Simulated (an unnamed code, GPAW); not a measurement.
# 1T-VSeTe monolayer: simulated STM images, part 2 of 3

What would a tunnelling microscope show on 1T-VSeTe monolayer?

GPAW 26.7.0 and the unnamed code; unnamed-code plane waves; layer without images along its normal, relaxation of atoms and in-plane cell (the session's first sound run).

So far. Step 2 (Relaxing the atoms): The relaxation lowered the energy of the cell by 0.192 eV.

## (3) Plane waves, PBE

The work function is the vacuum plateau of the electrostatic potential less the Fermi level; a dipole layer lets the two faces have plateaus of their own.

This step: GPAW, PAW setups; slab in vacuum (GPAW 26.7.0).

The cell differs from the one that the last finished run ended in (c 30.964 → 21.290 Å).

run.py reads:

```python
import json
import numpy as np
from ase import Atoms
from ase.dft.stm import STM
from gpaw import GPAW, PW

slab = Atoms(
    ['Te', 'V', 'Se'],
    positions=[
        [1.74459, 1.00724, 9.00000],
        [0.00000, -0.00000, 10.83313],
        [0.00000, 2.01448, 12.29002]],
    cell=[[3.48918, 0.0, 0.0], [-1.74459, 3.02172, 0.0], [0.0, 0.0, 21.29]],
    pbc=[True, True, False],
    magmoms=[0.0, 1.0, 0.0])

slab.calc = GPAW(mode=PW(400), xc='PBE', kpts={'size': (9, 9, 1), 'gamma': True},
                 occupations={'name': 'fermi-dirac', 'width': 0.05}, nbands='140%',
                 convergence={'density': 1e-05}, maxiter=200,
                 poissonsolver={'dipolelayer': 'xy'},
                 symmetry={'tolerance': 1e-3}, txt='slab.txt')
result = {}
energy = slab.get_potential_energy()
fermi = slab.calc.get_fermi_level()
v = slab.calc.get_electrostatic_potential().mean((0, 1)) - fermi
n = slab.calc.get_pseudo_density().mean((0, 1))
L = slab.cell[2, 2]
z = np.arange(len(v)) * L / len(v)
low, high = slab.positions[:, 2].min(), slab.positions[:, 2].max()
below, above = np.interp([low - 6.8, high + 6.8], z, v)
slopes = [np.interp(x, z, np.gradient(v, z)) for x in (low - 6.8, high + 6.8)]
eps = np.array([[slab.calc.get_eigenvalues(k, s) for k in range(len(slab.calc.get_ibz_k_points()))]
                for s in range(slab.calc.get_number_of_spins())]) - fermi
top, bottom = eps[eps < 0].max(), eps[eps > 0].min()
dipole = slab.get_dipole_moment()[2]
print(f'energy {energy:.4f} eV, Fermi level {fermi:.4f} eV, dipole {dipole:.5f} e A')
print(f'potential 6.8 A off the faces, from the Fermi level: lower {below:.4f} eV, upper {above:.4f} eV')
print(f'slope of the potential there: lower {slopes[0]:.5f}, upper {slopes[1]:.5f} eV/A')
print(f'nearest levels on the mesh: {top:.4f} and {bottom:.4f} eV')
print('magnetic moment', round(slab.get_magnetic_moment(), 3))
result.update(energy=energy, fermi=fermi, dipole=dipole, below=below, above=above, slopes=slopes, edges=[top, bottom],
              z=z.tolist(), v=v.tolist(), n=n.tolist(), positions=slab.positions.tolist(),
              forces=slab.get_forces(apply_constraint=False).tolist(), moments=slab.get_magnetic_moments().tolist())

# Images need the states of the whole zone, up to time reversal
slab.calc = slab.calc.fixed_density(symmetry={'point_group': False}, txt='states.txt',
                                    convergence={'bands': 'CBM+0.8'})
stm = STM(slab)
result['stm'] = []
for bias in [-0.5, 0.5]:
    height = high + 3.0
    current = stm.get_averaged_current(bias, height)
    x, y, h = stm.scan(bias, current)
    i, f = divmod(height / L * stm.ldos.shape[2], 1)
    I = abs((1 - f) * stm.ldos[:, :, int(i)] + f * stm.ldos[:, :, int(i) + 1])
    print(f'bias {bias} V: mean current at 3.0 A {current:.4e}, corrugation {np.ptp(h):.4f} A')
    result['stm'].append(dict(bias=bias, current=current, h=(h - high).tolist(), I=I.tolist()))
json.dump(result, open('result.json', 'w'))
```

Command:

```
$ OMP_NUM_THREADS=1 OPENBLAS_NUM_THREADS=1 python run.py
```

The log of the run:

```text
energy -16.6861 eV, Fermi level -1.1700 eV, dipole -0.03085 e A
potential 6.8 A off the faces, from the Fermi level: lower 4.4995 eV, upper 5.0255 eV
slope of the potential there: lower 0.00007, upper -0.00003 eV/A
nearest levels on the mesh: -0.0303 and 0.0390 eV
magnetic moment 0.912
bias -0.5 V: mean current at 3.0 A 4.6002e-05, corrugation 0.5271 A
bias 0.5 V: mean current at 3.0 A 5.6494e-05, corrugation 0.4812 A
```

Numbers from this step:

| Item | Value |
| --- | --- |
| dipole along the normal | -0.03085 e·Å |
| levels nearest the Fermi level on the mesh | -0.03025, 0.03895 eV from the Fermi level |
| upper work function | 5.026 eV |
| lower work function | 4.499 eV |
| site moments | -0.06590, 0.9176, -0.02995 μB |
| corrugation -0.5 | 0.5271 Å |
| corrugation 0.5 | 0.4812 Å |
| sum of the site moments | 0.8217 μB |

Table of electrostatic potential energy of an electron (without an applied field's), less the Fermi level, planar mean by z:

```
z (Å)  electrostatic potential energy of an electron (without an applied field's), less the Fermi level, planar mean (eV)
    0                                                                                                                4.76
    2                                                                                                                4.50
    4                                                                                                                4.50
    6                                                                                                                4.48
    8                                                                                                               0.404
   10                                                                                                               -3.32
   12                                                                                                               -12.9
   14                                                                                                                4.74
   16                                                                                                                5.02
   18                                                                                                                5.03
   20                                                                                                                5.03
```

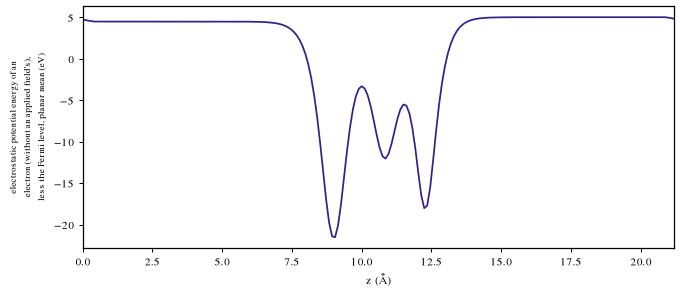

Electrostatic potential energy of an electron (without an applied field's), less the Fermi level, planar mean, plotted against z.

The pseudo valence density, planar mean oscillates, so the rows of the table below give means over windows of 2 Å about each position, cut where the curve ends. Its maxima inside the range that stand out by 2 % of the span (Å: e/Å³): 8.5: 0.305, 9.6: 0.359, 10.9: 1.44, 12.8: 0.335. Its minima: 8.9: 0.109, 10.0: 0.302, 12.3: 0.207.

Pseudo valence density, planar mean against z; means over each step:

```
z (Å)  pseudo valence density, planar mean (e/Å³)
    4                                      7.7e-6
    6                                     0.00202
    8                                       0.142
   10                                       0.557
   12                                       0.439
   14                                      0.0459
   16                                      1.3e-4
```

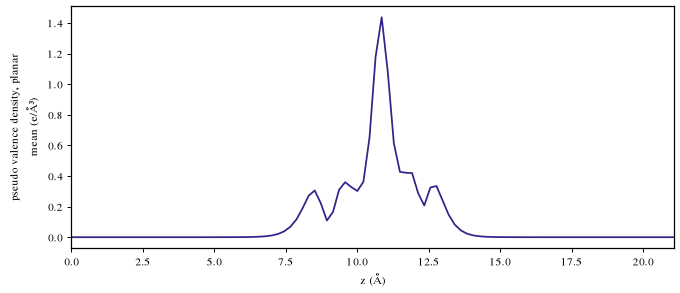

Pseudo valence density, planar mean against z.

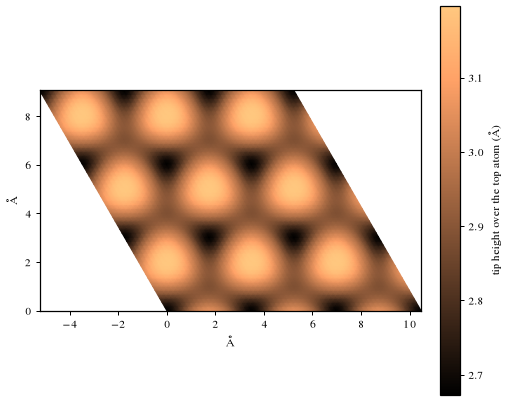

Tip height over the top atom over a1 and a2. Sample bias -0.5 V, constant current at the mean current 3.0 Å over the top atom. The cell is repeated, with its origin at the lower left corner.

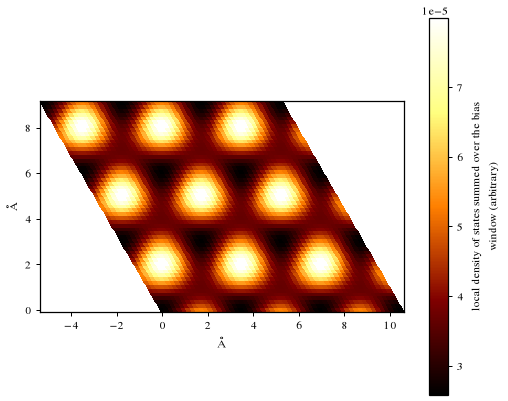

Local density of states summed over the bias window over a1 and a2. Sample bias -0.5 V, constant height 3.0 Å over the top atom. The cell is repeated, with its origin at the lower left corner.

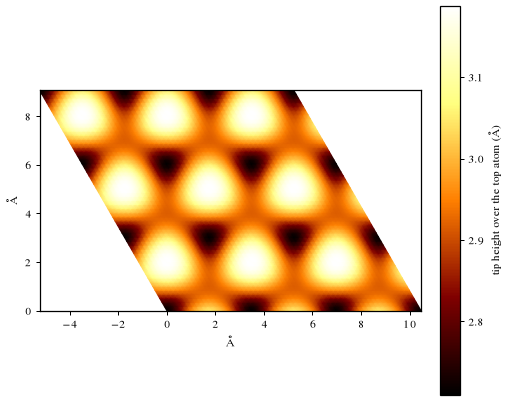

Tip height over the top atom over a1 and a2. Sample bias 0.5 V, constant current at the mean current 3.0 Å over the top atom. The cell is repeated, with its origin at the lower left corner.

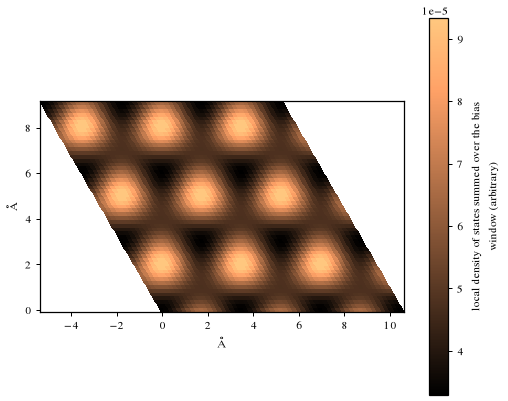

Local density of states summed over the bias window over a1 and a2. Sample bias 0.5 V, constant height 3.0 Å over the top atom. The cell is repeated, with its origin at the lower left corner.

The potential is flat to 6.7e-5 eV/Å where it is read, so the vacuum is wide enough. The geometry is the other program's minimum; here the largest force on a free atom is 0.049 eV/Å.

(Part 2 of 3 ends here.)

[Logs are printed without paths, hosts, clocks, repeated set-up lines and the standing remarks that a program may print on its own settings, such as how far it seeks lower states.]

[Hosts, paths, dates, database ids (printed as entryN), source tags and the programs' standing remarks are cut or masked in the printed files.]
